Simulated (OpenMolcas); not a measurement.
# HNO (nitroxyl) at MP2/def2-TZVP

What is the energy change on altering one bond length of HNO (nitroxyl) at MP2/def2-TZVP? 

Program for the calculation: OpenMolcas 26.06.

### Step 1. The system as given

HNO: 3 atoms, total charge 0, spin state singlet. SMILES: `N=O`. The coordinates come from a GFN2-xTB relaxation.

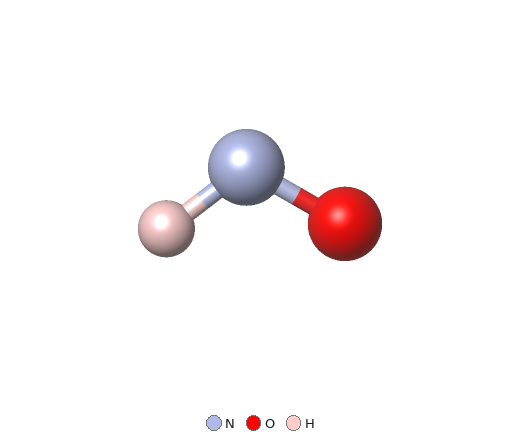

Viewed from a chosen angle; nitrogen light blue, oxygen red, hydrogen pink.

### Step 2. A single-point energy at MP2/def2-TZVP

The input, input.xyz:

```xyz
3

N     -0.275940     0.297220    -0.114780
O      0.768580     0.418030     0.466150
H     -0.492640    -0.715240    -0.351380
```

The input, job.inp:

```
&GATEWAY
BasLib=$CurrDir
Coord=input.xyz
Basis=def2-TZVP
Group=NoSym
&SEWARD
&SCF
PrOrbitals=0
&MBPT2
Frozen=2
```

The basis set def2-TZVP is read from a file made from the Basis Set Exchange's data (not shown).

Command:

```sh
$ export MOLCAS_MEM=1860
$ pymolcas job.inp > job.log
```

The log of the run:

```text
--- Start Module: gateway ---

                                              &GATEWAY

                       available to each process: 1.9 GB of memory, 1 thread

 Basis Set     1 Label: N.DEF2-TZVP
 Basis set is read from library:.
 basistype.tbl is not found

 Basis Set     2 Label: O.DEF2-TZVP
 Basis set is read from library:.
 basistype.tbl is not found

 Basis Set     3 Label: H.DEF2-TZVP
 Basis set is read from library:.
 basistype.tbl is not found

++    Symmetry information:
      ---------------------

                    Character Table for C1

                             E
                    a        1  x, y, xy, Rz, z, xz, Ry, yz, Rx, I
--

++    Basis set information:
      ----------------------

      Basis set label: N.DEF2-TZVP.........

      Electronic valence basis set:
      ------------------
      Associated Effective Charge   7.000000 au
      Associated Actual Charge      7.000000 au
      Nuclear Model: Point charge

      Shell  nPrim  nBasis  Cartesian Spherical Contaminant
         s      11       5        X
         p       6       3        X
         d       2       2                 X
         f       1       1                 X

      Basis set label: O.DEF2-TZVP.........

      Electronic valence basis set:
      ------------------
      Associated Effective Charge   8.000000 au
      Associated Actual Charge      8.000000 au
      Nuclear Model: Point charge

      Shell  nPrim  nBasis  Cartesian Spherical Contaminant
         s      11       5        X
         p       6       3        X
         d       2       2                 X
         f       1       1                 X

      Basis set label: H.DEF2-TZVP.........

      Electronic valence basis set:
      ------------------
      Associated Effective Charge   1.000000 au
      Associated Actual Charge      1.000000 au
      Nuclear Model: Point charge

      Shell  nPrim  nBasis  Cartesian Spherical Contaminant
         s       5       3        X
         p       1       1        X
--

++    Molecular structure info:
      -------------------------

                    ************************************************
                    **** Cartesian Coordinates / bohr, angstrom ****
                    ************************************************

     Center  Label                x              y              z                     x              y              z
        1      N1              -0.521451       0.561664      -0.216903             -0.275940       0.297220      -0.114780
        2      O2               1.452406       0.789962       0.880896              0.768580       0.418030       0.466150
        3      H3              -0.930955      -1.351608      -0.664012             -0.492640      -0.715240      -0.351380

                    ***************************************
                    *    InterNuclear Distances / bohr    *
                    ***************************************

               1 N1            2 O2            3 H3
    1 N1       0.000000
    2 O2       2.270108        0.000000
    3 H3       2.007040        3.557171        0.000000

                    *******************************************
                    *    InterNuclear Distances / angstrom    *
                    *******************************************

               1 N1            2 O2            3 H3
    1 N1       0.000000
    2 O2       1.201290        0.000000
    3 H3       1.062080        1.882374        0.000000

                    **************************************
                    *    Valence Bond Angles / degree    *
                    **************************************
                          Atom centers                 Phi
                      2 O2       1 N1       3 H3       112.40
--

            Nuclear Potential Energy             30.40512666 au

--- Stop Module: gateway /rc=_RC_ALL_IS_WELL_ ---

--- Start Module: seward ---

                                              &SEWARD

                       available to each process: 1.9 GB of memory, 1 thread

               SEWARD will generate:
                  Multipole Moment integrals up to order  2
                  Kinetic Energy integrals
                  Nuclear Attraction integrals (point charge)
                  One-Electron Hamiltonian integrals
                  Velocity integrals
                  Orbital angular momentum around (  0.4835   0.6172   0.3349 )
                  Velocity quadrupole around (  0.4835   0.6172   0.3349 )
                  Two-Electron Repulsion integrals

                   Integrals are discarded if absolute value <: 1.00E-14
                   Integral cutoff threshold is set to       <: 1.00E-16

            Nuclear Potential Energy             30.40512666 au

      Basis set specifications :
      Symmetry species         a
      Basis functions           68

--- Stop Module: seward /rc=_RC_ALL_IS_WELL_ ---
--- Module seward spent 1 second ---

--- Start Module: scf ---

                                                &SCF

                       available to each process: 1.9 GB of memory, 1 thread

++    Input section:
      --------------

      Header of the integral files:

      Cartesian coordinates in angstrom:
      -----------------------------------------------------
      No.  Label        X            Y            Z
      -----------------------------------------------------
       1   N1        -0.27594000   0.29722000  -0.11478000
       2   O2         0.76858000   0.41803000   0.46615000
       3   H3        -0.49264000  -0.71524000  -0.35138000
      -----------------------------------------------------
      Nuclear repulsion energy =   30.40512666
--

++    Orbital specifications:
      -----------------------

      Symmetry species               1
                                     a
      Frozen orbitals                0
      Occupied orbitals              8
      Secondary orbitals            60
      Deleted orbitals               0
      Total number of orbitals      68
      Number of basis functions     68
--

      Molecular charge                           0.000

++    Optimization specifications:
      ----------------------------

      SCF Algorithm: Conventional
      Minimized density differences are used
      Number of density matrices in core                 5
      Maximum number of NDDO SCF iterations            400
      Maximum number of HF SCF iterations              400
      Threshold for SCF energy change             1.00E-09
      Threshold for density matrix                1.00E-04
      Threshold for Fock matrix                   1.50E-04
      Threshold for linear dependence             1.00E-09
      Threshold at which DIIS is turned on        1.50E-01
      Maximum depth in the DIIS procedure                5
      Maximum depth in the BFGS Hessian update          30
      Threshold at which QNR/C2DIIS is turned on  7.50E-02
      Threshold for Norm(delta) (QNR/C2DIIS)      1.00E-03
      All orbitals punched on: SCFORB
--

      Input vectors read from INPORB
      Orbital file label: *Guess orbitals

++ Convergence information
                                   SCF        iterations: Energy and convergence statistics

Iter     Tot. SCF        One-elec.       Two-elec.     Energy      Max Dij or  Max Fij      DNorm      TNorm      AccCon     Time
         Energy          Energy          Energy        Change      Delta Norm                                                in Sec.
   1  -129.589216720  -236.677307093    76.682963711   0.00E+00    1.70E-01*   1.16E-01*    3.78E+00   8.75E+01   None         0.
   2  -129.821227032  -238.303979728    78.077626034  -2.32E-01*   1.08E-01*   4.01E-02*    8.92E-01   8.84E+01   EDIIS        0.
   3  -129.835511288  -237.782964587    77.542326637  -1.43E-02*   2.43E-02*   1.87E-02*    3.86E-01   8.81E+01   c2DIIS       0.
   4  -129.841095246  -237.805338982    77.559117074  -5.58E-03*   2.30E-02*   1.13E-02*    1.01E-01   8.81E+01   QNRc2DIIS    0.
   5  -129.841472035  -237.900576170    77.653977474  -3.77E-04*   9.08E-03*   7.70E-03*    3.79E-02   8.82E+01   QNRc2DIIS    0.
   6  -129.841898161  -237.855856549    77.608831726  -4.26E-04*   3.36E-03*   7.61E-04*    7.90E-03   8.82E+01   QNRc2DIIS    0.
   7  -129.841914142  -237.849492388    77.602451584  -1.60E-05*   7.84E-04    2.06E-04*    2.34E-03   8.82E+01   QNRc2DIIS    0.
   8  -129.841914846  -237.851898887    77.604857379  -7.04E-07*   2.21E-04    5.75E-05     8.80E-04   8.82E+01   QNRc2DIIS    0.
   9  -129.841914914  -237.850470906    77.603429330  -6.88E-08*   8.28E-05    2.09E-05     2.30E-04   8.82E+01   QNRc2DIIS    0.
  10  -129.841914927  -237.850783527    77.603741938  -1.23E-08*   3.72E-05    7.24E-06     5.64E-05   8.82E+01   QNRc2DIIS    0.
  11  -129.841914928  -237.850830833    77.603789243  -1.59E-09*   6.16E-06    1.91E-06     3.22E-05   8.82E+01   QNRc2DIIS    0.
  12  -129.841914928  -237.850837460    77.603795870  -5.80E-11    1.77E-06    3.85E-07     2.94E-05   8.82E+01   QNRc2DIIS    0.

       Convergence after  12 Iterations
--

 *****************************************************************************************************************************
 *                                             SCF/KS-DFT Program, Final results                                             *
 *                                                       Final Results                                                       *
 *****************************************************************************************************************************

::    Total SCF energy                               -129.8419149284
      One-electron energy                            -237.8508374604
      Two-electron energy                              77.6037958703
      Nuclear repulsion energy                         30.4051266617
      Kinetic energy (interpolated)                   129.6158575307
      Virial theorem                                    1.0017440566
      Total spin, S(S+1)                                0.0000000000
      Total spin, S                                     0.0000000000
      Max non-diagonal density matrix element           0.0000023062
      Max non-diagonal Fock matrix element              0.0000002590

      No orbitals printed

++    Molecular charges:
      ------------------

      Mulliken charges per centre
      ---------------------------

                N1      O2      H3
      Total    6.9602  8.2548  0.7850

      N-E      0.0398 -0.2548  0.2150

      Total electronic charge=   16.000000

      Total            charge=   -0.000000
--

++    Molecular properties:
      ---------------------

      Charge (e):
                      =   -0.0000
      Dipole Moment (debye):
      Origin of the operator (angstrom)=    0.2559    0.3266    0.1772
                   X= -8.9394E-01               Y= -1.6986E+00               Z= -6.8471E-01           Total=  2.0379E+00
      Quadrupole Moment (debye*angstrom):
      Origin of the operator (angstrom)=    0.2559    0.3266    0.1772
                  XX= -1.1679E+01              XY=  1.4885E+00              XZ= -4.0360E-01              YY= -1.0501E+01
                  YZ=  8.2077E-01              ZZ= -1.0735E+01
      In traceless form (debye*angstrom)
                  XX= -1.0611E+00              XY=  2.2327E+00              XZ= -6.0540E-01              YY=  7.0635E-01
                  YZ=  1.2312E+00              ZZ=  3.5474E-01
--

--- Stop Module: scf /rc=_RC_ALL_IS_WELL_ ---
--- Module scf spent 1 second ---

--- Start Module: mbpt2 ---

                                               &MBPT2

                       available to each process: 1.9 GB of memory, 1 thread

WARNING!
Default frozen orbitals as non valence orbitals is overwritten by user input.
Default values:   2

      Cartesian coordinates in angstrom:
      -----------------------------------------------------
      No.  Label        X            Y            Z
      -----------------------------------------------------
       1   N1        -0.27594000   0.29722000  -0.11478000
       2   O2         0.76858000   0.41803000   0.46615000
       3   H3        -0.49264000  -0.71524000  -0.35138000
      -----------------------------------------------------
      Nuclear repulsion energy =   30.40512666

      Contents of RUNFILE file:
      -------------------------

      Symmetry species                           1
                                                 a
      Number of basis functions                 68
      Frozen occupied orbitals                   2
      Active occupied orbitals                   6
      Active external orbitals                  60
      Deleted external orbitals                  0

      Reference numbers of frozen occupied orbitals according to the original input sequence
      symmetry species 1                        1  2

      Energies of the active occupied orbitals

      symmetry species 1                    -1.531809     -0.991394     -0.746706     -0.667371     -0.597780
                                            -0.423430

      Energies of the active external orbitals

      symmetry species 1                     0.081851      0.137745      0.309728      0.437248      0.467358
                                             0.512661      0.548338      0.601636      0.641079      0.660454
                                             0.742660      0.907416      1.105673      1.228604      1.338179
                                             1.412569      1.668682      1.739781      1.819627      2.029274
                                             2.134634      2.175243      2.243773      2.244831      2.309186
                                             2.448386      2.510037      2.635692      2.821020      3.057229
                                             3.160534      3.174089      3.343492      4.137223      4.144188
                                             4.230277      4.384056      4.455732      4.539348      4.852826
                                             4.947953      5.052330      5.092183      5.162386      5.387094
                                             5.544164      5.558953      5.686872      5.931344      6.053240
                                             6.730616      6.734961      6.781107      6.864891      7.301981
                                             7.365018      7.488993      7.675436     32.890856     45.111861

      ********************************************************************************************************
      *                                               Results                                                *
      ********************************************************************************************************

 Conventional algorithm used...

       SCF energy                           =     -129.8419149284 a.u.
       Second-order correlation energy      =       -0.4306743791 a.u.

       Total energy                         =     -130.2725893075 a.u.
       Reference weight ( Cref**2 )         =        0.89194

::    Total MBPT2 energy                             -130.2725893075

       Zeroth-order energy (E0)             =      -52.2381190581 a.u.

       Shanks-type energy S1(E)             =     -130.2749927404 a.u.

       Data processing and timing information:

       Section                                              time(sec)
                                                          CPU  Elapsed

      Input data processing                              0.03      0.03
      Transformation of integrals                        0.06      0.07
      MBPT2 calculations (BJAI)                          0.00      0.00
      Total MBPT2 calculations                           0.09      0.10

--- Stop Module: mbpt2 /rc=_RC_ALL_IS_WELL_ ---

.##################.
.# Happy landing! #.
.##################.

    Timing: Wall=2.73 User=2.08 System=0.59
```

It took 2.9 s on 1 thread of Arm Neoverse V2, shared host; peak memory 0.41 GiB.

(Continued in part 2 of 2.)
